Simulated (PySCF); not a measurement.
# MoOF: doublet, from a bent start

Where does doublet MoOF go from a bent start, is the end point a minimum, and what are its modes, charges and moments?

The runs use PySCF 2.14.0; PBE0, basis Mo def2-TZVP with ECP28, O def2-TZVP, F def2-TZVP, scalar-relativistic core potentials, no spin–orbit coupling, density fitting.

### 1 Starting geometry

3 atoms, charge 0, spin multiplicity 2.

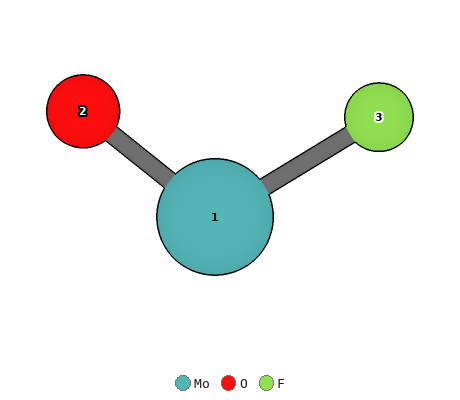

The starting geometry (molybdenum teal, oxygen red, fluorine green); atoms are numbered from 1 in the order of the file.

```xyz
3
charge 0 multiplicity 2
Mo    0.0000    0.0000    0.0000
O    -1.4581    0.0000    1.0210
F     1.6547    0.0000    1.1586
```

### 2 The SCF at the typed geometry

One driver script runs all steps and calls PySCF; scf.py shows how it sets up the SCF of each step. The optimiser is the driver's own. After this first run the driver tries any further starts and a stability analysis.

The input, scf.py:

```python
from pyscf import gto, scf, dft
mol = gto.M(atom='''
Mo     0.000000     0.000000     0.000000
O     -1.458100     0.000000     1.021000
F      1.654700     0.000000     1.158600''',
    basis={'Mo': 'def2-TZVP', 'O': 'def2-TZVP', 'F': 'def2-TZVP'},
    ecp={'Mo': 'def2-TZVP'},
    charge=0, spin=1)
mf = dft.UKS(mol, xc='PBE0')
mf.grids.atom_grid = (50, 194)
aux = {'Mo': 'def2-universal-JKFIT', 'O': 'def2-universal-JKFIT', 'F': 'def2-universal-JKFIT'}
mf = mf.density_fit(auxbasis=aux)
mf.conv_tol = 1e-08
mf.diis_space = 10
mf.max_cycle = 60
mf.init_guess = 'minao'
mf.verbose = 4
mf.kernel()
```

Run with:

```
> OMP_NUM_THREADS=4 python axn.py task.json out
```

Log:

```text
init E= -236.515595972233
[... the frontier-level lines of each cycle are left out ...]
cycle= 1 E= -242.873489975519  delta_E= -6.36  |g|= 0.796  |ddm|= 2.58
cycle= 2 E= -238.247182452913  delta_E= 4.63  |g|= 3.27  |ddm|= 1.94
cycle= 3 E= -243.038393788822  delta_E= -4.79  |g|= 0.45  |ddm|= 1.72
cycle= 4 E= -243.064089092255  delta_E= -0.0257  |g|= 0.404  |ddm|= 0.434
cycle= 5 E= -243.120868347918  delta_E= -0.0568  |g|= 0.106  |ddm|= 0.199
cycle= 6 E= -243.125024453631  delta_E= -0.00416  |g|= 0.0498  |ddm|= 0.0786
cycle= 7 E= -243.126608459667  delta_E= -0.00158  |g|= 0.0168  |ddm|= 0.0516
cycle= 8 E= -243.127411414922  delta_E= -0.000803  |g|= 0.0111  |ddm|= 0.0638
cycle= 9 E= -243.12803535959  delta_E= -0.000624  |g|= 0.00549  |ddm|= 0.0687
cycle= 10 E= -243.128486784356  delta_E= -0.000451  |g|= 0.00219  |ddm|= 0.0996
cycle= 11 E= -243.128520491854  delta_E= -3.37e-05  |g|= 0.00155  |ddm|= 0.0151
cycle= 12 E= -243.128549379076  delta_E= -2.89e-05  |g|= 0.00132  |ddm|= 0.017
cycle= 13 E= -243.128556614009  delta_E= -7.23e-06  |g|= 0.00134  |ddm|= 0.00299
cycle= 14 E= -243.128516609209  delta_E= 4e-05  |g|= 0.00117  |ddm|= 0.0191
cycle= 15 E= -243.128491544273  delta_E= 2.51e-05  |g|= 0.000652  |ddm|= 0.0248
cycle= 16 E= -243.128490746073  delta_E= 7.98e-07  |g|= 0.000365  |ddm|= 0.00752
cycle= 17 E= -243.128490648332  delta_E= 9.77e-08  |g|= 0.000199  |ddm|= 0.00337
cycle= 18 E= -243.128490667685  delta_E= -1.94e-08  |g|= 0.000106  |ddm|= 0.00119
cycle= 19 E= -243.128490674352  delta_E= -6.67e-09  |g|= 0.000116  |ddm|= 0.00079
cycle= 20 E= -243.128490698819  delta_E= -2.45e-08  |g|= 3.21e-05  |ddm|= 0.000618
cycle= 21 E= -243.128490705442  delta_E= -6.62e-09  |g|= 1.57e-05  |ddm|= 0.000275
Extra cycle  E= -243.128490705168  delta_E= 2.74e-10  |g|= 4.41e-05  |ddm|= 4.25e-05
converged SCF energy = -243.128490705168  <S^2> = 0.76394181  2S+1 = 2.0138936
```

This step, with its further starts and checks, took 10 s on 4 threads of Arm Neoverse V2, shared host.

Energies from each starting density:

```
                      start  energy (Eh)
    the minimal-basis guess  -243.128491
a thermally smeared density  -243.141143
      a smeared PBE density  -243.124286
```

The first run landed in a state that is too high. Following the other starts and the instabilities gains 33.2 kJ/mol (-243.14114 Eh), and the work goes on from there.

### 3 Bent start, doublet: relaxation

The program finds Cs symmetry in the start, which this walk keeps. Threshold on the gradient: 0.0003 Eh/bohr, with a further test on the energy change.

Edit scf.py of step 2 so:

```diff
@@ -3,3 +3,3 @@
-Mo     0.000000     0.000000     0.000000
-O     -1.458100     0.000000     1.021000
-F      1.654700     0.000000     1.158600''',
+Mo    -0.061058     0.000000    -0.288508
+O     -1.519158     0.000000     0.732492
+F      1.593642     0.000000     0.870092''',
@@ -16 +15,0 @@
-mf.init_guess = 'minao'
```

Energy and gradient, step by step:

```
step  energy (Eh)  change (kJ/mol)  largest symmetric gradient (Eh/bohr)
   0  -243.141143             0.00                               0.11491
   1  -243.172315           -81.84                               0.02719
   2  -243.178136           -97.12                               0.02199
   3  -243.179442          -100.55                               0.00849
   4  -243.179611          -101.00                               0.00170
   5  -243.179620          -101.02                               0.00100
   6  -243.179623          -101.03                               0.00008
```

The walk took 9.4 s.

Positions (Å) and forces (eV/Å) along the way:

```
step 0
Mo  -0.061   0.000  -0.289  -2.200   0.000   5.909
O   -1.519   0.000   0.732   3.882   0.000  -3.788
F    1.594   0.000   0.870  -1.682   0.000  -2.121
step 1
Mo  -0.071   0.000  -0.141   1.395   0.000   0.902
O   -1.503   0.000   0.651  -1.086   0.000  -0.103
F    1.587   0.000   0.804  -0.309   0.000  -0.798
step 3
Mo  -0.051   0.000   0.019  -0.438   0.000   0.294
O   -1.627   0.000   0.567   0.411   0.000  -0.223
F    1.691   0.000   0.728   0.027   0.000  -0.071
step 6
Mo  -0.055   0.000   0.046  -0.005   0.000   0.000
O   -1.637   0.000   0.551   0.002   0.000   0.001
F    1.706   0.000   0.717   0.003   0.000  -0.001
```

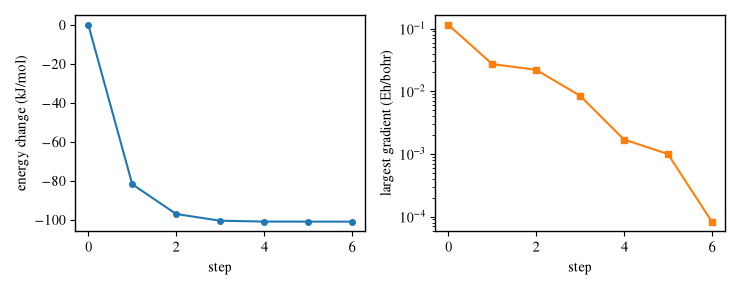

Energy and largest gradient along the walk.

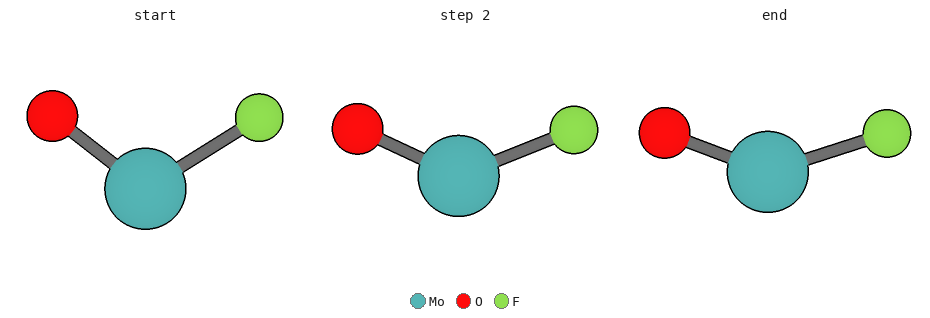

The geometry along the walk, at one scale.

After 6 steps and 101.0 kJ/mol it ends at Cs: Mo–F 1.884 Å, Mo–O 1.661 Å; F–Mo–O 141.4°.

### 4 Vibrations and properties at this point

On the finer grid the gradient is checked again; gradients at displacements of ±0.02 bohr then give force constants and infrared intensities.

Edit scf.py of step 3 so:

```diff
@@ -3,3 +3,3 @@
-Mo    -0.061058     0.000000    -0.288508
-O     -1.519158     0.000000     0.732492
-F      1.593642     0.000000     0.870092''',
+Mo    -0.061331     0.000000    -0.156848
+O     -1.643608     0.000000     0.348598
+F      1.699533     0.000000     0.514530''',
@@ -10 +10 @@
-mf.grids.atom_grid = (50, 194)
+mf.grids.atom_grid = (75, 302)
@@ -13 +13 @@
-mf.conv_tol = 1e-08
+mf.conv_tol = 1e-10
```

This SCF starts from the last density.

Log of the central SCF (cycles and frontier levels):

```text
init E= -243.179486718427
[... the frontier-level lines of each cycle are left out ...]
cycle= 1 E= -243.17948671835  delta_E= 7.73e-11  |g|= 1.57e-05  |ddm|= 9.39e-06
cycle= 2 E= -243.17948671745  delta_E= 9e-10  |g|= 5.17e-05  |ddm|= 2.84e-05
cycle= 3 E= -243.179486718437  delta_E= -9.87e-10  |g|= 3.26e-06  |ddm|= 2.26e-05
cycle= 4 E= -243.179486718441  delta_E= -4.09e-12  |g|= 4.34e-07  |ddm|= 1.81e-06
Extra cycle  E= -243.179486718441  delta_E= -1.14e-13  |g|= 6.11e-07  |ddm|= 8.55e-07
converged SCF energy = -243.179486718441  <S^2> = 1.6305795  2S+1 = 2.7426845
```

The whole step took 30 s.

Geometry: Cs; Mo–F 1.885 Å, Mo–O 1.661 Å; F–Mo–O 141.4°.

Harmonic modes (main isotopes):

```
symmetry  ω (cm⁻¹)  IR (km/mol)     type
      a'       176         12.8     bend
      a'       645          148  stretch
      a'      1056          192  stretch
```

No imaginary mode, so this is a minimum.

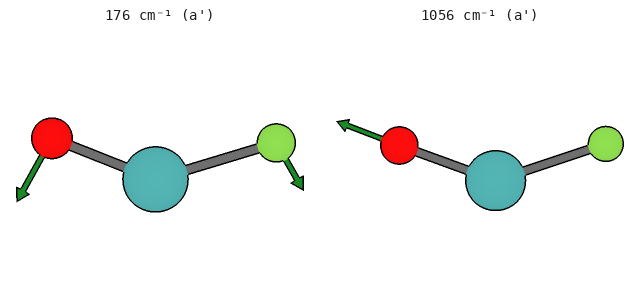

Displacements of 2 of the modes, as arrows (one member where a mode is degenerate).

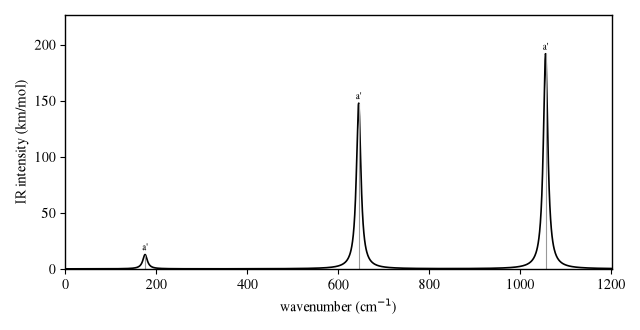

The harmonic infrared spectrum (widths in cm⁻¹). Lines are broadened to a width of 12 cm⁻¹ (Lorentzian).

Constants and moments:

- Dipole moment: 1.99 D
- Highest occupied level: -6.37 eV
- Lowest empty level: -3.03 eV
- Rotational constants: 1.961, 0.1699, 0.1563 cm⁻¹
- Zero-point energy: 11.2 kJ/mol
- Principal polarisabilities: 27.9, 40.4, 44.4 bohr³
- Atomisation energy without zero-point energy: 999 kJ/mol
- Principal traceless quadrupole moments about the centre of mass: -10.13, 4.93, 5.21 D Å
- Entropy at 298.15 K and 1 bar (electronic part: spin only): 283.5 J/(mol K)
- Heat capacity Cp at 298.15 K: 46.4 J/(mol K)
- Enthalpy at 298.15 K above 0 K: 11.93 kJ/mol
- Rotational symmetry number: 1
- Spin squared ⟨S²⟩: 1.631

Charges (e) and bond orders:

| atom | Mulliken | Löwdin | polar tensor | spin (Mulliken) | Mayer order to Mo1 |
| --- | --- | --- | --- | --- | --- |
| Mo1 | 1.07 | 0.61 | 1.43 | 1.10 | – |
| O2 | -0.55 | -0.28 | -0.75 | -0.09 | 2.15 |
| F3 | -0.52 | -0.33 | -0.68 | -0.01 | 0.76 |

Outer orbital energies (eV). α occupied: -13.11, -12.12, -12.09, -10.69, -10.65, -10.12, -7.21, -6.66; empty: -3.03, -2.11, -1.26, -0.12. β occupied: -25.82, -13.04, -12.17, -11.95, -10.76, -10.63, -10.28, -6.37; empty: -2.98, -2.44, -1.56, -1.08.

Mulliken populations on Mo1 (outside its core potential): s 2.43, p 6.17, d 4.28, f 0.05.

### 5 Results

| quantity | value |
| --- | --- |
| minimum | broken-symmetry (Ms = 1/2), Cs |
| geometry | Mo–F 1.885 Å, Mo–O 1.661 Å; F–Mo–O 141.4° |
| wavenumbers (cm⁻¹) | 176 (a'), 645 (a'), 1056 (a') |
| dipole moment | 1.99 D |
| highest occupied, lowest empty level (either spin) | -6.37, -3.03 eV |
| polar-tensor charge of Mo1 | +1.43 e |
| zero-point energy | 11.2 kJ/mol |
| entropy at 298.15 K | 283.5 J/(mol K) |
| atomisation energy (no zero-point energy) | 999 kJ/mol |
| ⟨S²⟩ | 1.631 |

In words: The bent start keeps its Cs symmetry and ends in a minimum. The determinant is spin-contaminated (⟨S²⟩ = 1.63 against 0.75), so it is no pure spin state. The strongest infrared band lies at 1056 cm⁻¹ (a', stretch). The first SCF alone would have been 33 kJ/mol too high. Other starts or spin states, not run here, may lie lower. The determinant is spin-contaminated (⟨S²⟩ = 1.63, pure value 0.75). One determinant may miss the lowest occupation of an open d or f shell.

The search up to here took 49 s.
